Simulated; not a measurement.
# Lu3NbF: one candidate of a structure search, part 2 of 3

The task: take a trial cell of Lu3NbF to zero force and stress.

DFT PBE, scalar-relativistic, plane waves, PAW.

### Step 3. Coarse relaxation

Contents of input.yaml:

```yaml
crystal:
  lattice:
    - [4.46042319, 0.0, 0.0]
    - [0.0, 4.46042319, 0.0]
    - [0.0, 0.0, 4.46042319]
  atoms:
    - { symbol: Lu, position: [0.0, 0.5, 0.5] }
    - { symbol: Lu, position: [0.5, 0.0, 0.5] }
    - { symbol: Lu, position: [0.5, 0.5, 0.0] }
    - { symbol: Nb, position: [0.5, 0.5, 0.5] }
    - { symbol: F, position: [0.0, 0.0, 0.0] }
basis:
  ecutwfc: 420
kpoints:
  mp_grid: { grid: [4, 4, 4] }
hamiltonian:
  xc: pbe
scf:
  occupations: { method: gaussian, width: 0.1 }
  lower_state_search: "off"
output:
  forces: true
  stress: true
  eigenvalues: true
relax:
  adjacent_minimum: "off"
  f_tol: 0.04
  max_steps: 70
  cell: { stress_tol: 0.4 }
```

On the command line:

```bash
$ dft run input.yaml --threads 1 --pin off --max-ram 2560MiB --backend cpu --events-out ev --progress --plain --runs-dir out
```

The program printed:

```text
Warning: RAYON_NUM_THREADS=1 ignored (pool sized by the plan → 1); use --threads N
Engine: dft, x86_64-unknown-linux-gnu
Pseudopotentials: kind: paw
Pseudopotential: Lu, paw, valence charge 25, recommended cutoff 420 eV (normal), Lu.paw
Pseudopotential: Nb, paw, valence charge 13, recommended cutoff 420 eV (normal), Nb.paw
Pseudopotential: F, paw, valence charge 7, recommended cutoff 420 eV (normal), F.paw
Functional definition: PBE
  parameter kappa = 0.804
  parameter beta = 0.06672455060314922
  exchange = pbe_x(kappa = kappa, mu = beta*pi^2/3)
  correlation = pbe_c(beta = beta)
Crystal: 5 atoms, lattice volume = 88.742 Å³
Basis set: ecut = 420 eV, 1743 PW (Γ), exchange–correlation on 60×60×60 points (8 copies of the dense FFT grid, shifted against one another)
Bands: 57, of which v1, the nominal top of the filled ones, is band 48 counted from 1 (47 counted from 0)
Symmetry: 48 space group operations
Space group: Pm-3m (ITA 221), of the structure as read, at distance tolerance 4.5e-5 Å
k-points: 10 of 64
Non-local potential: Lu, projectors of the file, l = 0: 3, l = 1: 2, l = 2: 2, l = 3: 3
Non-local potential: Nb, projectors of the file, l = 0: 3, l = 1: 2, l = 2: 2, l = 3: 1
Non-local potential: F, projectors of the file, l = 0: 2, l = 1: 2, l = 2: 1
PAW form: soft (Blöchl's): semilocal exchange-correlation on the pseudo side does not see the compensation charge
PAW one-centre angular grid: Lu, 590 points (default); XC on 64 Gauss nodes
PAW one-centre angular grid: Nb, 590 points (default); XC on 64 Gauss nodes
PAW one-centre angular grid: F, 110 points (default); XC on 64 Gauss nodes
Initial density: superposition of atomic densities (neutral atoms: chi_scale 0, normalization atom), corrected by the library's trained network
Initial wavefunctions: pseudopotential atomic-orbital guess
Functional: x = pbe(κ = 0.804, μ = 0.2195149727645171), c = pbe(β = 0.06672455060314922)
SCF iter   1: F=—  HF=-49546.525639 eV  |F-HF|=—  |Δ(HF+E_count)|=         —  Δρ=4.78e-2  dr2=5.65e0  ethr=1.77e-3  ⟨swp⟩=7.2  Hψ=2702  notcnv=0  defer=1
preconditioner: auto → Resta (q_TF=auto, 2.759 Å⁻¹)  ε∞=7.9  [insulator: Δε(μ)=0.303 eV  Ē_g=13.971 eV  σ=0.100 eV  W_gap=0.77  n_scr=26 (ndim 8)  ℏωp=36.8 eV  f_vac=0.000  D(μ)=3.44/eV (n_scr^D=26)  ε∞_Penn≈7.9]
SCF iter   2: F=—  HF=-49545.788185 eV  |F-HF|=—  |Δ(HF+E_count)|=   7.37e-1  Δρ=2.17e-2  dr2=1.26e0  ethr=1.77e-3  ⟨swp⟩=3.2  Hψ=1062  notcnv=0  defer=30
SCF iter   3: F=—  HF=-49545.616972 eV  |F-HF|=—  |Δ(HF+E_count)|=   1.71e-1  Δρ=6.96e-3  dr2=3.32e-2  ethr=1.33e-3  ⟨swp⟩=4.2  Hψ=1050  notcnv=0  defer=30
SCF iter   4: F=—  HF=-49545.603339 eV  |F-HF|=—  |Δ(HF+E_count)|=   1.36e-2  Δρ=3.83e-3  dr2=1.49e-2  ethr=3.49e-5  ⟨swp⟩=3.1  Hψ=1564  notcnv=0  defer=28
SCF iter   5: F=—  HF=-49545.597659 eV  |F-HF|=—  |Δ(HF+E_count)|=   5.68e-3  Δρ=1.51e-3  dr2=4.88e-3  ethr=1.57e-5  ⟨swp⟩=2.2  Hψ=970  notcnv=0  defer=28
SCF iter   6: F=—  HF=-49545.596508 eV  |F-HF|=—  |Δ(HF+E_count)|=   1.15e-3  Δρ=4.72e-4  dr2=3.56e-4  ethr=5.14e-6  ⟨swp⟩=2.0  Hψ=958  notcnv=0  defer=28
SCF iter   7: F=—  HF=-49545.596504 eV  |F-HF|=—  |Δ(HF+E_count)|=   3.72e-6  Δρ=2.09e-4  dr2=7.47e-5  ethr=3.75e-7  ⟨swp⟩=2.3  Hψ=980  notcnv=0  defer=28
SCF iter   8: F=—  HF=-49545.597036 eV  |F-HF|=—  |Δ(HF+E_count)|=   5.31e-4  Δρ=5.13e-5  dr2=3.29e-6  ethr=7.86e-8  ⟨swp⟩=2.3  Hψ=999  notcnv=0  defer=28
SCF iter   9: F=—  HF=-49545.597036 eV  |F-HF|=—  |Δ(HF+E_count)|=   2.47e-7  Δρ=1.64e-5  dr2=2.49e-7  ethr=3.46e-9  ⟨swp⟩=2.4  Hψ=1102  notcnv=0  defer=28
SCF iter  10: F=-49545.597036 eV  HF=-49545.597036 eV  |F-HF|=1.62e-8  |Δ(HF+E_count)|=   6.77e-8  Δρ=4.75e-6  dr2=3.35e-8  ethr=1.05e-10  ⟨swp⟩=14.9  Hψ=3641  notcnv=0
SCF 1 converged in 10 iterations: F = -49545.597036 eV  dr2 = 3.35e-8
relax step   1: F+E_penalty+E_count = -49545.59703590 eV  Δ(F+E_penalty+E_count) = +0.000e0 eV  max|allowed force component| = 6.374e-29 eV/Å  Δτ_max = 0.0000 Å  P = +61.315 GPa  Ω = 88.742 Å³  (10 SCF iters, dr2 threshold 1.00e-7 eV, accepted)
Crystal: 5 atoms, lattice volume = 102.363 Å³
Basis set: ecut = 420 eV, 2007 PW (Γ), exchange–correlation on 60×60×60 points (8 copies of the dense FFT grid, shifted against one another)
Initial density: handed on by an earlier stage of this run
Initial wavefunctions: those handed on with the density
SCF iter   1: F=—  HF=-49550.794398 eV  |F-HF|=—  |Δ(HF+E_count)|=         —  Δρ=5.38e-2  dr2=7.18e0  ethr=3.10e-3  ⟨swp⟩=10.7  Hψ=3273  notcnv=0
preconditioner: auto → Resta (q_TF=auto, 2.695 Å⁻¹)  ε∞=7.2  [insulator: Δε(μ)=0.200 eV  Ē_g=13.731 eV  σ=0.100 eV  W_gap=0.84  n_scr=32 (ndim 8)  ℏωp=34.2 eV  f_vac=0.000  D(μ)=1.25/eV (n_scr^D=6)  ε∞_Penn≈7.2]
SCF iter   2: F=—  HF=-49549.669991 eV  |F-HF|=—  |Δ(HF+E_count)|=    1.12e0  Δρ=2.59e-2  dr2=4.70e-1  ethr=3.10e-3  ⟨swp⟩=3.9  Hψ=1294  notcnv=0  defer=26
preconditioner: auto → Kerker (q_TF=auto, 2.695 Å⁻¹)  [metal: Δε(μ)=0.100 eV  Ē_g=13.574 eV  σ=0.100 eV  W_gap=0.42  n_scr=32 (ndim 8)  ℏωp=34.2 eV  f_vac=0.000  D(μ)=6.42/eV (n_scr^D=80)]
SCF iter   3: F=—  HF=-49549.585477 eV  |F-HF|=—  |Δ(HF+E_count)|=   8.45e-2  Δρ=9.55e-3  dr2=2.41e-1  ethr=4.95e-4  ⟨swp⟩=3.0  Hψ=1352  notcnv=0  defer=29
SCF iter   4: F=—  HF=-49549.511321 eV  |F-HF|=—  |Δ(HF+E_count)|=   7.42e-2  Δρ=7.20e-3  dr2=4.07e-2  ethr=2.54e-4  ⟨swp⟩=3.0  Hψ=1074  notcnv=0  defer=29
SCF iter   5: F=—  HF=-49549.499428 eV  |F-HF|=—  |Δ(HF+E_count)|=   1.19e-2  Δρ=3.91e-3  dr2=1.14e-2  ethr=4.28e-5  ⟨swp⟩=3.7  Hψ=1507  notcnv=0  defer=31
SCF iter   6: F=—  HF=-49549.497065 eV  |F-HF|=—  |Δ(HF+E_count)|=   2.36e-3  Δρ=2.14e-3  dr2=3.81e-3  ethr=1.20e-5  ⟨swp⟩=3.1  Hψ=1366  notcnv=0  defer=31
SCF iter   7: F=—  HF=-49549.497102 eV  |F-HF|=—  |Δ(HF+E_count)|=   3.70e-5  Δρ=6.66e-4  dr2=5.83e-4  ethr=4.01e-6  ⟨swp⟩=3.4  Hψ=1457  notcnv=0  defer=31
SCF iter   8: F=—  HF=-49549.497176 eV  |F-HF|=—  |Δ(HF+E_count)|=   7.40e-5  Δρ=1.88e-4  dr2=3.79e-5  ethr=6.13e-7  ⟨swp⟩=2.4  Hψ=980  notcnv=0  defer=31
SCF iter   9: F=—  HF=-49549.498190 eV  |F-HF|=—  |Δ(HF+E_count)|=   1.01e-3  Δρ=5.00e-5  dr2=2.87e-6  ethr=3.99e-8  ⟨swp⟩=3.4  Hψ=1440  notcnv=0  defer=31
SCF iter  10: F=-49549.498190 eV  HF=-49549.498190 eV  |F-HF|=9.22e-8  |Δ(HF+E_count)|=   4.61e-7  Δρ=2.01e-5  dr2=4.30e-7  ethr=5.26e-10  ⟨swp⟩=16.9  Hψ=4507  notcnv=0
SCF 2 converged in 10 iterations: F = -49549.498190 eV  dr2 = 4.30e-7
relax step   2: F+E_penalty+E_count = -49549.49819001 eV  Δ(F+E_penalty+E_count) = -3.901e0 eV  max|allowed force component| = 1.990e-29 eV/Å  Δτ_max = 0.0000 Å  P = +33.459 GPa  Ω = 102.363 Å³  energy of the carried Pulay correction = -1.962e-2 eV  (10 SCF iters, dr2 threshold 5.00e-7 eV, accepted)
Crystal: 5 atoms, lattice volume = 117.312 Å³
Basis set: ecut = 420 eV, 2301 PW (Γ), exchange–correlation on 60×60×60 points (8 copies of the dense FFT grid, shifted against one another)
SCF iter   1: F=—  HF=-49552.808138 eV  |F-HF|=—  |Δ(HF+E_count)|=         —  Δρ=4.60e-2  dr2=6.38e0  ethr=3.10e-3  ⟨swp⟩=10.2  Hψ=3428  notcnv=0
preconditioner: auto → LDOS  [insulator: Δε(μ)=0.175 eV  Ē_g=13.440 eV  σ=0.100 eV  W_gap=0.78  n_scr=32 (ndim 8)  ℏωp=32.0 eV  f_vac=0.031  D(μ)=2.67/eV (n_scr^D=18)  ε∞_Penn≈6.7  β→1.0]
SCF iter   2: F=—  HF=-49552.465734 eV  |F-HF|=—  |Δ(HF+E_count)|=   3.42e-1  Δρ=7.78e-2  dr2=7.50e0  ethr=3.10e-3  ⟨swp⟩=3.9  Hψ=1166  notcnv=0  defer=27
SCF iter   3: F=—  HF=-49551.699294 eV  |F-HF|=—  |Δ(HF+E_count)|=   7.66e-1  Δρ=8.47e-3  dr2=7.75e-2  ethr=3.10e-3  ⟨swp⟩=3.1  Hψ=1073  notcnv=0  defer=29
SCF iter   4: F=—  HF=-49551.699813 eV  |F-HF|=—  |Δ(HF+E_count)|=   5.19e-4  Δρ=3.05e-3  dr2=1.89e-2  ethr=8.16e-5  ⟨swp⟩=3.0  Hψ=1097  notcnv=0  defer=30
SCF iter   5: F=—  HF=-49551.699674 eV  |F-HF|=—  |Δ(HF+E_count)|=   1.39e-4  Δρ=1.23e-3  dr2=2.56e-3  ethr=1.99e-5  ⟨swp⟩=2.9  Hψ=1135  notcnv=0  defer=30
SCF iter   6: F=—  HF=-49551.699317 eV  |F-HF|=—  |Δ(HF+E_count)|=   3.56e-4  Δρ=7.97e-4  dr2=7.33e-4  ethr=2.69e-6  ⟨swp⟩=3.0  Hψ=1391  notcnv=0  defer=30
SCF iter   7: F=—  HF=-49551.699100 eV  |F-HF|=—  |Δ(HF+E_count)|=   2.17e-4  Δρ=2.83e-4  dr2=1.20e-4  ethr=7.72e-7  ⟨swp⟩=3.7  Hψ=1660  notcnv=0  defer=30
SCF iter   8: F=—  HF=-49551.699951 eV  |F-HF|=—  |Δ(HF+E_count)|=   8.51e-4  Δρ=1.69e-4  dr2=4.25e-5  ethr=1.27e-7  ⟨swp⟩=2.3  Hψ=939  notcnv=0  defer=30
SCF iter   9: F=—  HF=-49551.699947 eV  |F-HF|=—  |Δ(HF+E_count)|=   3.74e-6  Δρ=7.16e-5  dr2=8.19e-6  ethr=4.48e-8  ⟨swp⟩=2.9  Hψ=1036  notcnv=0  defer=30
SCF iter  10: F=—  HF=-49551.699946 eV  |F-HF|=—  |Δ(HF+E_count)|=   1.49e-6  Δρ=2.37e-5  dr2=7.13e-7  ethr=8.62e-9  ⟨swp⟩=2.6  Hψ=827  notcnv=0  defer=30
SCF iter  11: F=-49551.699946 eV  HF=-49551.699946 eV  |F-HF|=8.53e-9  |Δ(HF+E_count)|=   6.97e-8  Δρ=5.35e-6  dr2=3.44e-8  ethr=5.26e-10  ⟨swp⟩=14.6  Hψ=3573  notcnv=0
the search or the solves at the SCF's close seem to have found levels that the self-consistency loop had missed (the run counts 1). By its estimate they hold under 1e-12 electrons; where the run keeps them, the occupations were computed again with them
SCF 3 converged in 11 iterations: F = -49551.699946 eV  dr2 = 3.44e-8
relax step   3: F+E_penalty+E_count = -49551.69994580 eV  Δ(F+E_penalty+E_count) = -2.202e0 eV  max|allowed force component| = 2.495e-29 eV/Å  Δτ_max = 0.0000 Å  P = +15.828 GPa  Ω = 117.312 Å³  energy of the carried Pulay correction = -3.820e-2 eV  (11 SCF iters, dr2 threshold 5.00e-7 eV, accepted)
[... 15 lines left out ...]
relax step   4: F+E_penalty+E_count = -49552.65821016 eV  Δ(F+E_penalty+E_count) = -9.583e-1 eV  max|allowed force component| = 5.170e-29 eV/Å  Δτ_max = 0.0000 Å  P = +3.570 GPa  Ω = 134.064 Å³  energy of the carried Pulay correction = -5.612e-2 eV  (11 SCF iters, dr2 threshold 5.00e-7 eV, accepted)
[... 14 lines left out ...]
relax step   5: F+E_penalty+E_count = -49552.71805472 eV  Δ(F+E_penalty+E_count) = -5.984e-2 eV  max|allowed force component| = 5.619e-29 eV/Å  Δτ_max = 0.0000 Å  P = +0.074 GPa  Ω = 139.874 Å³  energy of the carried Pulay correction = -6.174e-2 eV  (9 SCF iters, dr2 threshold 5.00e-7 eV, accepted)
[... 14 lines left out ...]
relax step   6: F+E_penalty+E_count = -49553.29051355 eV  Δ(F+E_penalty+E_count) = -5.725e-1 eV  max|allowed force component| = 5.761e-29 eV/Å  Δτ_max = 0.0000 Å  P = +4.719 GPa  Ω = 139.874 Å³  stress off target by 4.72e0 GPa  SCF on the basis re-selected at this cell (its energy is not comparable with the rows above)  (9 SCF iters)
[... 15 lines left out ...]
relax step   7: F+E_penalty+E_count = -49553.45166058 eV  Δ(F+E_penalty+E_count) = -1.611e-1 eV  max|allowed force component| = 2.874e-29 eV/Å  Δτ_max = 0.0000 Å  P = +1.908 GPa  Ω = 148.222 Å³  energy of the carried Pulay correction = -8.122e-3 eV  (9 SCF iters, dr2 threshold 5.00e-7 eV, accepted)
[... 14 lines left out ...]
relax step   8: F+E_penalty+E_count = -49553.48197825 eV  Δ(F+E_penalty+E_count) = -3.032e-2 eV  max|allowed force component| = 1.092e-28 eV/Å  Δτ_max = 0.0000 Å  P = -0.191 GPa  Ω = 156.246 Å³  energy of the carried Pulay correction = -1.984e-2 eV  (9 SCF iters, dr2 threshold 5.00e-7 eV, accepted)
Basis set: ecut = 420 eV, 3071 PW (Γ), exchange–correlation on 80×80×80 points (8 copies of the dense FFT grid, shifted against one another)
iter 1 solved again at ethr=1.44e-6 eV; its pass at ethr=3.10e-3 eV (dr2=1.36e-3 eV) is discarded
SCF iter   1: F=—  HF=-49553.503489 eV  |F-HF|=—  |Δ(HF+E_count)|=         —  Δρ=7.08e-4  dr2=1.36e-4  ethr=1.44e-6  ⟨swp⟩=4.1  Hψ=4175  notcnv=0
preconditioner: auto → LDOS  [insulator: Δε(μ)=0.110 eV  Ē_g=11.684 eV  σ=0.100 eV  W_gap=0.52  n_scr=32 (ndim 8)  ℏωp=26.7 eV  f_vac=0.114  D(μ)=5.48/eV (n_scr^D=32)  ε∞_Penn≈6.2  β→1.0]
SCF iter   2: F=—  HF=-49553.504159 eV  |F-HF|=—  |Δ(HF+E_count)|=   6.70e-4  Δρ=5.87e-4  dr2=3.76e-4  ethr=1.43e-7  ⟨swp⟩=3.2  Hψ=1373  notcnv=0
SCF iter   3: F=—  HF=-49553.504068 eV  |F-HF|=—  |Δ(HF+E_count)|=   9.14e-5  Δρ=1.27e-4  dr2=2.06e-5  ethr=1.43e-7  ⟨swp⟩=3.0  Hψ=1220  notcnv=0
SCF iter   4: F=—  HF=-49553.504010 eV  |F-HF|=—  |Δ(HF+E_count)|=   5.73e-5  Δρ=7.54e-5  dr2=7.19e-6  ethr=2.17e-8  ⟨swp⟩=3.0  Hψ=1393  notcnv=0
SCF iter   5: F=—  HF=-49553.504008 eV  |F-HF|=—  |Δ(HF+E_count)|=   2.17e-6  Δρ=1.24e-5  dr2=1.97e-7  ethr=7.57e-9  ⟨swp⟩=2.5  Hψ=1108  notcnv=0
SCF iter   6: F=-49553.504008 eV  HF=-49553.504008 eV  |F-HF|=7.13e-10  |Δ(HF+E_count)|=   3.63e-8  Δρ=1.53e-6  dr2=3.06e-9  ethr=3.37e-12  ⟨swp⟩=8.4  Hψ=4507  notcnv=0
SCF 9 converged in 6 iterations: F = -49553.504008 eV  dr2 = 3.06e-9
relax step   9: F+E_penalty+E_count = -49553.50400801 eV  Δ(F+E_penalty+E_count) = -2.203e-2 eV  max|allowed force component| = 1.931e-29 eV/Å  Δτ_max = 0.0000 Å  P = -0.145 GPa  Ω = 156.246 Å³  stress off target by 1.45e-1 GPa  SCF on the basis re-selected at this cell (its energy is not comparable with the rows above)  (6 SCF iters)
basis re-selected at this cell: Δ(F+E_penalty+E_count) = -2.203e-2 eV, ΔP = +0.046 GPa vs the last step (what re-selecting the basis moved, of the pressure what is left beyond the Pulay correction that the steps carried, after the strain that the cell walked since its last selection, with what the two solves' SCF thresholds leave and, on support functions, any second-order correction that the steps lacked; it is no measure of the basis error at this ecutwfc). The dense FFT grid was sized anew with the basis: this SCF ran on 40×40×40 points, the steps before it on 36×36×36, so part of this shift can come from that change (see relax.cell in the input reference). This SCF's stress stands 1.45e-1 GPa from its target on what of the cell is left free (relax.cell.stress_tol is 4.00e-1 GPa) and its largest allowed force component is 1.93e-29 eV/Å (relax.f_tol is 4.00e-2 eV/Å): within both
SCF converged after 6 iterations
Free energy (F): -49553.504008 eV
Harris-Foulkes:  -49553.504008 eV  (|F-HF|=7.13e-10)
Internal energy: -49553.476673 eV  (E = F + TS)
E sigma→0 (E₀):  -49553.490340 eV
Entropy (-TS):   -0.027335 eV (-5.467 meV/atom)
Fermi energy:    9.083455 eV
--- Per-component energies (eV) ---
  E_band       = -579.033956
  E_kinetic    = 1849.223371
  E_local      = -25662.536560  (includes V_loc(G=0)·N_el)
  E_nonlocal   = 1932.331723
  E_hartree    = 10752.443132
  E_xc         = -904.959807
  E_vxc        = -1083.487811  (∫ρ·V_xc dr)
  E_paw        = -25398.817007  (= ΣΔE_a)
  E_vpaw       = 880.538551  (= ΣTr[D̂ρ^β])
  E_aug_tail   = 0.002117  (compensation charges beyond the density's cutoff)
  E_ewald      = -12121.163642
  E_smearing   = -0.027335  (= −TS)
  E_closure    = -0.000000  (closes the sum)
  Σ components = -49553.504008   (vs F -49553.504008, Δ=0.00e0)
--- Forces (eV/Å), atoms counted from 1 ---
  atom   1  Lu    -0.00000000    -0.00000000    -0.00000000
  atom   2  Lu     0.00000000     0.00000000     0.00000000
  atom   3  Lu     0.00000000    -0.00000000     0.00000000
  atom   4  Nb     0.00000000     0.00000000     0.00000000
  atom   5  F     -0.00000000     0.00000000    -0.00000000
  max |Σ_I F_I| component: 5.07e-29 eV/Å
--- Stress (GPa, compression-positive) ---
       -0.145084      -0.000000       0.000000
       -0.000000      -0.145084      -0.000000
        0.000000      -0.000000      -0.145084
  P = ⅓ Tr σ = -0.1451 GPa (-1.451 kbar)
--- Band table (eV; the first three rows and the last of 10) ---
  k-point 0: bands = ["-47.8011", "-47.7852", "-47.7852", "-44.7878", "-21.3145", "-21.3145", "-21.3145", "-18.5000", "-18.5000", "-18.5000", "-18.4951", "-18.4951", "-18.4951", "-18.0902", "-18.0902", "-18.0902", "-11.9070", "3.4397", "3.4397", "3.4397", "3.4485", "3.4485", "3.4485", "3.4656", "3.4737", "3.4737", "3.4737", "3.4756", "3.4756", "3.4756", "3.4861", "3.4861", "3.4861", "3.4999", "3.4999", "3.5002", "3.5002", "3.5002", "4.3896", "6.3920", "6.3920", "6.3920", "6.9009", "6.9009", "6.9009", "7.0616", "7.0616", "8.7651", "9.2191", "9.2191", "11.1800", "11.1800", "11.1800", "11.9773", "11.9773", "11.9773", "13.7697"]
  k-point 1: bands = ["-47.7988", "-47.7863", "-47.7852", "-44.7901", "-21.3126", "-21.3126", "-21.2051", "-18.5018", "-18.5018", "-18.5006", "-18.4968", "-18.4968", "-18.4956", "-18.2479", "-18.0902", "-18.0902", "-11.9065", "3.4395", "3.4416", "3.4416", "3.4480", "3.4480", "3.4493", "3.4611", "3.4689", "3.4689", "3.4693", "3.4740", "3.4740", "3.4746", "3.4778", "3.4847", "3.4847", "3.4942", "3.4951", "3.4954", "3.4954", "3.4999", "4.6940", "6.3464", "6.3464", "6.3714", "6.9461", "7.1530", "7.2678", "7.2678", "7.3472", "8.9647", "9.2322", "9.5067", "10.5798", "10.5798", "10.8216", "11.7588", "11.9809", "11.9809", "12.5938"]
  k-point 2: bands = ["-47.7958", "-47.7881", "-47.7852", "-44.7924", "-21.3106", "-21.3106", "-21.0838", "-18.5046", "-18.5046", "-18.5011", "-18.4975", "-18.4975", "-18.4960", "-18.4170", "-18.0902", "-18.0902", "-11.9061", "3.4397", "3.4447", "3.4454", "3.4454", "3.4455", "3.4455", "3.4501", "3.4608", "3.4608", "3.4732", "3.4732", "3.4756", "3.4762", "3.4773", "3.4836", "3.4836", "3.4853", "3.4884", "3.4933", "3.4933", "3.4999", "4.9921", "6.3189", "6.3189", "6.5977", "6.9932", "7.1504", "7.2417", "7.7567", "7.7567", "9.1702", "9.5881", "9.8721", "9.8721", "10.0758", "11.3626", "11.3956", "11.5549", "11.9613", "11.9613"]
  k-point 9: bands = ["-47.7881", "-47.7881", "-47.7881", "-44.8019", "-21.0757", "-21.0757", "-21.0757", "-18.5559", "-18.5559", "-18.5559", "-18.4852", "-18.4546", "-18.4546", "-18.4546", "-18.3823", "-18.3823", "-11.9058", "3.4211", "3.4211", "3.4211", "3.4392", "3.4392", "3.4392", "3.4417", "3.4417", "3.4516", "3.4516", "3.4516", "3.4596", "3.4685", "3.4685", "3.4916", "3.4916", "3.4916", "3.5041", "3.5041", "3.5041", "3.5093", "6.2526", "6.2526", "6.2526", "7.3925", "7.3925", "7.3925", "8.7558", "8.7558", "8.7558", "8.9222", "9.4568", "10.2054", "10.2054", "10.5991", "10.5991", "10.5991", "11.8132", "11.8132", "11.8132"]
--- Relaxed structure (7 steps of the walk, 7 accepted, 2 SCFs on fresh bases) ---
  F+E_penalty+E_count = -49553.50400801 eV   max|allowed force component| = 1.931e-29 eV/Å   (the final SCF, on the basis selected at the relaxed cell)
  cell:  # Å, volume = 156.2456 Å³
    - [5.386035803619571, -9.372357518428196e-33, -1.0271626370065259e-33]
    - [-9.88593883693146e-33, 5.3860358036195715, 7.703719777548943e-34]
    - [5.1358131850326295e-34, 7.703719777548943e-34, 5.386035803619571]
  atoms:
    - { symbol: Lu, position: [-7.112032391493097e-37, 0.5, 0.5] }
    - { symbol: Lu, position: [0.5, 1.0288552788894785e-36, 0.5] }
    - { symbol: Lu, position: [0.5, 0.5, -3.1484095975713836e-37] }
    - { symbol: Nb, position: [0.5, 0.5, 0.5] }
    - { symbol: F, position: [-1.7231920389095707e-36, 1.0822657970314923e-37, 5.847046393923667e-37] }
```

It took 2.1 min on 1 thread of Intel Xeon at 2.50GHz (Skylake/Cascade Lake), shared host; peak memory 0.48 GiB.

The steps of the relaxation:

```
step  energy from step 1 (eV/cell)  largest force component (eV/Å)  pressure (GPa)  volume (Å³)
   1                        0.0000                          0.0000           61.32        88.74
   2                       -3.9012                          0.0000           33.46       102.36
   3                       -6.1029                          0.0000           15.83       117.31
   4                       -7.0612                          0.0000            3.57       134.06
   5                       -7.1210                          0.0000            0.07       139.87
   6                       -7.6935                          0.0000            4.72       139.87
   7                       -7.8546                          0.0000            1.91       148.22
   8                       -7.8849                          0.0000           -0.19       156.25
   9                       -7.9070                          0.0000           -0.15       156.25
```

Step 1 is the start. Steps 6, 9 each repeat the geometry before them on a plane-wave basis chosen anew, so the energy can jump there without any move.

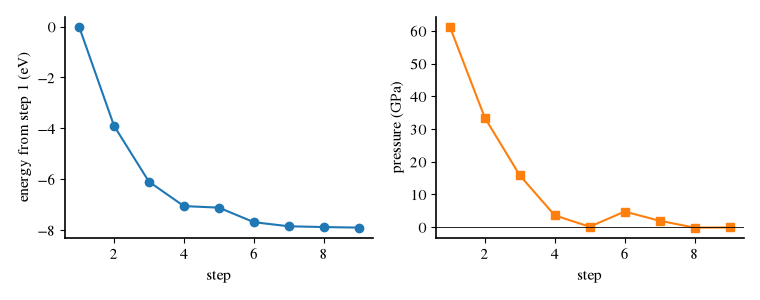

Energy and pressure along the relaxation.

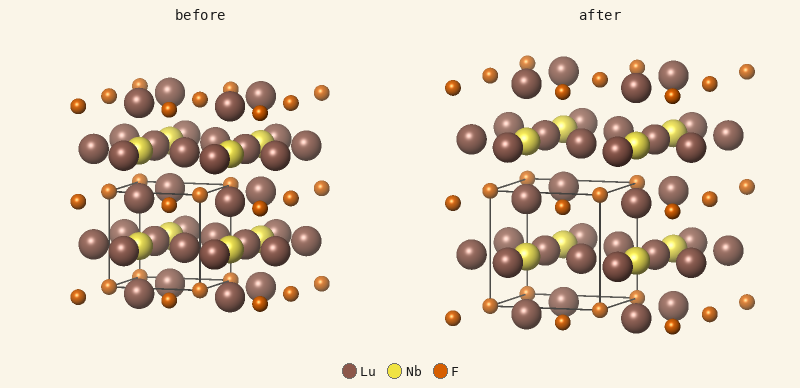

The structure before (left) and after (right) the relaxation, drawn at the same scale.

|  | before | after | change |
| --- | --- | --- | --- |
| a (Å) | 4.460 | 5.386 | +20.8 % |
| b (Å) | 4.460 | 5.386 | +20.8 % |
| c (Å) | 4.460 | 5.386 | +20.8 % |
| volume (Å³/atom) | 17.75 | 31.25 | +76.1 % |
| shortest distance (Å) | 2.230 | 2.693 | +20.8 % |
| space group (0.01 Å) | Pm-3m | Pm-3m | same |

Forces and stress were held to the start's 48 operations: a distortion of lower symmetry was not tested.

(Part 2 of 3 ends here.)
